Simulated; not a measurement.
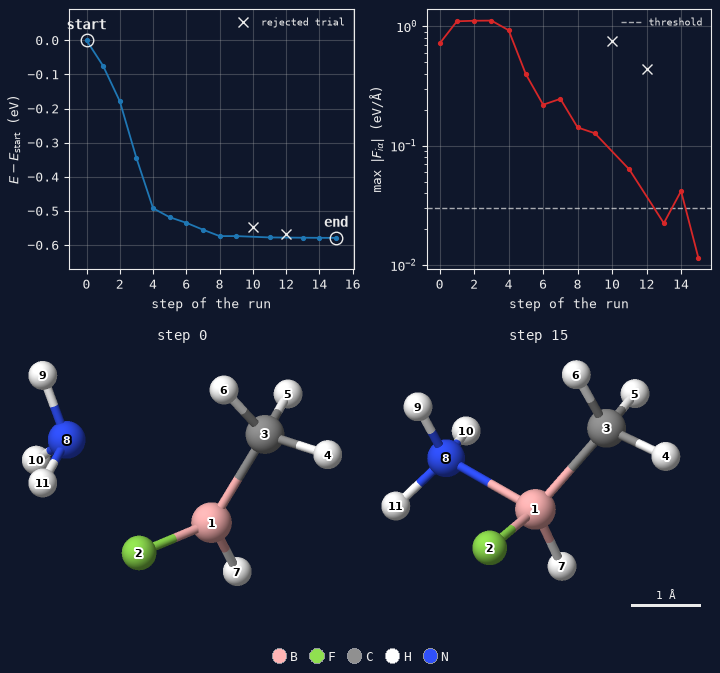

First and last geometry of a relaxation of CH₇BFN, with the history of the run. Style: ball-and-stick. Shown from a free direction.

The run was meant to prepare an end point of a later path (reaction) calculation, from a guessed geometry; whether the relaxed structure still is that end point isn't judged here.

Computed with an electronic-structure code, RKS B3LYP-D4/6-31G*. Set-up: no spin polarisation; force threshold 0.03 eV/Å; at most 50 steps.

Question: Read the history and describe the run.

Answer: It converged. The atom that moves furthest after the best rigid fit is H10 (1.20 Å). Largest moves by element: H 1.20 Å, N 0.56 Å, B 0.52 Å, C 0.32 Å, F 0.31 Å. Near-neighbour distances that change, for instance: B1–N8 2.743 → 1.708 Å, B1–F2 1.336 → 1.400 Å, B1–C3 1.566 → 1.605 Å, B1–H7 1.198 → 1.218 Å. New bonds form, among them: B1–N8 (2.74 → 1.71 Å). Among the angles between lasting bonds that change: C3–B1–H7 123.5° → 116.2°, F2–B1–C3 120.1° → 114.9°, B1–C3–H5 110.6° → 113.3°. The energy falls by 0.579 eV in 13 accepted moves (15 points after the start). The largest force component goes from 0.72 to 0.012 eV/Å. The line search rejected the trial steps at points 10, 12 of the run, counted from 0. The run took 43 s on 1 thread of Arm Neoverse V2, with other jobs on the host, peak memory 0.17 GiB.
